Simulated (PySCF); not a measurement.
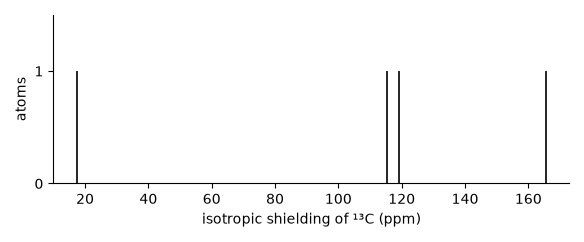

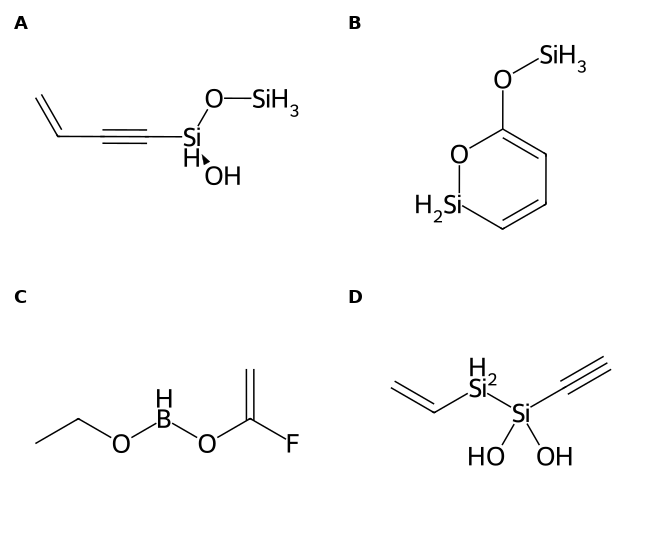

The sticks are computed shieldings of one of the molecules, for one fixed geometry (GFN2-xTB) with near-equal lines merged to their mean. Low shielding means a high chemical shift. Method: GIAO PBE0/pcSseg-1 NMR shielding, non-relativistic, gas phase (PySCF 2.14.0).

### Which molecule gives this pattern?

C, `C=C(F)OBOCC`. Its 4 C atoms give lines at 17.3, 115.5, 119.3, 165.6 ppm.

The geometry is semi-empirical. Around B, Si such bond lengths and angles can be off by a tenth of an ångström or more and by several degrees, and values that hang on the shape move with them.

Time and hardware: 4 timed runs behind this (PBE0/pcSseg-1 NMR shielding) took 73 s to 1.8 min of wall time each, on one thread of AMD EPYC or Intel Xeon at 2.5 GHz. Shared hosts.
